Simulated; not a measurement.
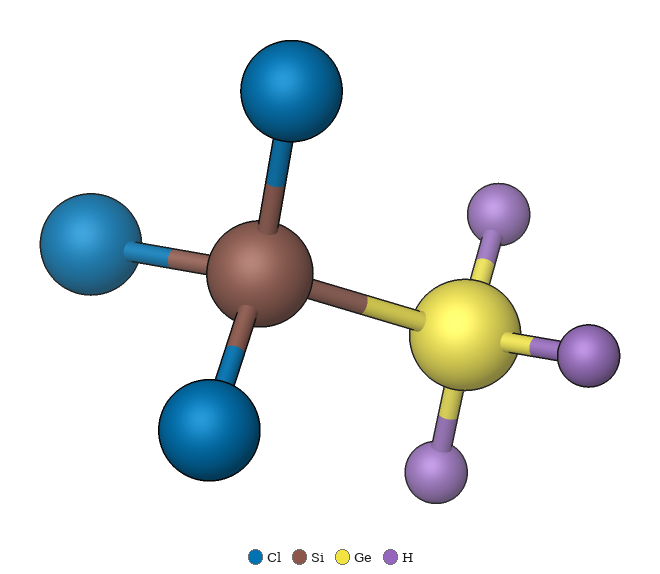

Starting geometry of the run.

Input:

```yaml
crystal:
  periodic: [false, false, false]
  atoms:
    - {symbol: Cl, position_ang: [-1.199353, -2.142695, 0.966586]}
    - {symbol: Si, position_ang: [0.265250, -1.076220, 0.022528]}
    - {symbol: Cl, position_ang: [2.018977, -1.375811, 1.026765]}
    - {symbol: Cl, position_ang: [0.478315, -1.822044, -1.867469]}
    - {symbol: Ge, position_ang: [-0.282471, 1.230172, -0.041093]}
    - {symbol: H, position_ang: [-0.430263, 1.741718, 1.397268]}
    - {symbol: H, position_ang: [0.844293, 1.984634, -0.757760]}
    - {symbol: H, position_ang: [-1.602648, 1.403048, -0.802427]}
basis:
  gaussian: {orbitals: def2-SVP}
hamiltonian: {xc: {name: PBE}}
md: {timestep: 0.5 fs, n_steps: 20, ensemble: nvt_nose_hoover, temperature: 700, initial_velocities: maxwell_boltzmann, seed: 580}
```

It was started with:

```sh
dft run in.yaml --threads 4 --pin off --events-out ev --progress --plain --max-ram 10444MiB
```

Output (its end):

```
mean field -101967.00582111 eV, -3747.2183482068 hartree, gradient 5.5e-5 eV, S^2 0.000000; 1 other end points of the search recorded, 0 dependent functions left out
the calculation of the forces begins
reference -101967.00585619 eV, -3747.2183494961 hartree; 50, 50 occupied and 69, 69 virtual orbitals, 1306 factors
md step    20: t =    10.00 fs  T =   401.0 K  F+E_penalty+E_count = -101967.00582111 eV  E_kin = 0.311007 eV  conserved = -101966.69518890 eV  (26 SCF iters)
Total energy: -101967.00585619 eV, -3747.2183494961 hartree
Atom 0 at    -1.184656    -2.197053     0.970680 Å, force    -0.375266     0.091791     0.278662 eV/Å
Atom 1 at     0.244666    -0.997232     0.115168 Å, force    -0.038841    -1.580524    -1.987869 eV/Å
Atom 2 at     2.000369    -1.396611     1.011480 Å, force     1.054452    -0.033242     0.711853 eV/Å
Atom 3 at     0.471362    -1.810600    -1.883411 Å, force    -0.171239     0.598275     0.904495 eV/Å
Atom 4 at    -0.266077     1.226817    -0.061150 Å, force    -0.817918     1.428870    -0.203917 eV/Å
Atom 5 at    -0.635522     1.812261     1.317835 Å, force    -0.010185    -0.041130     0.186729 eV/Å
Atom 6 at     0.742998     2.209404    -0.692947 Å, force     0.349567    -0.268476     0.001592 eV/Å
Atom 7 at    -1.521766     1.389439    -0.969496 Å, force     0.009430    -0.195565     0.108455 eV/Å
Dipole moment:    -0.031741     0.337740     0.166756 e Å
```

The calculation finished and met its thresholds.

The run behind this (8 atoms in its input) took 26 s of wall time on 4 threads of Arm Neoverse V1. The host was shared with other jobs. The program was a development build.
